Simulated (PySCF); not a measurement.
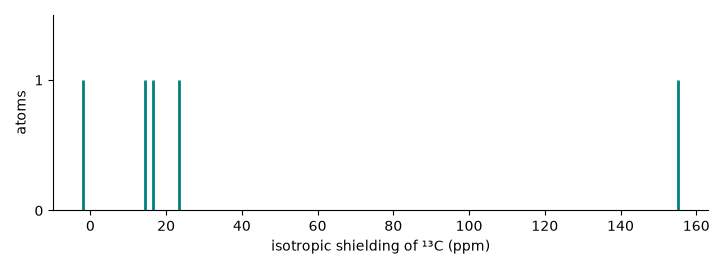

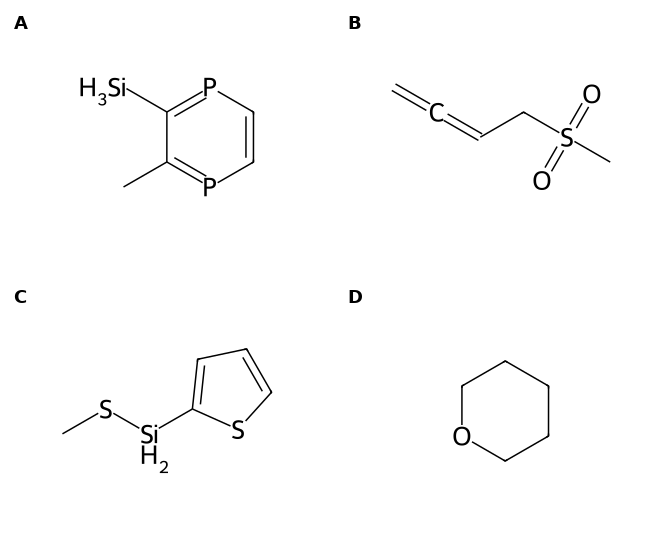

The sticks are computed shieldings of one of the molecules, for one fixed geometry (GFN2-xTB) with near-equal lines merged to their mean. Low shielding means a high chemical shift. Method: GIAO PBE0/pcSseg-1 NMR shielding, non-relativistic, gas phase (PySCF 2.14.0).

**Which molecule gives this pattern?**

A, `Cc1pccpc1[SiH3]`. Its 5 C atoms give lines at −2.0, 14.5, 16.5, 23.5, 155.2 ppm.

The geometry is semi-empirical. Around P, Si such bond lengths and angles can be off by a tenth of an ångström or more and by several degrees, and values that hang on the shape move with them.

Timing: 4 timed runs behind this (PBE0/pcSseg-1 NMR shielding; inputs of 16 atoms) needed 15 to 32 s of wall time each, on one thread (processor not recorded).
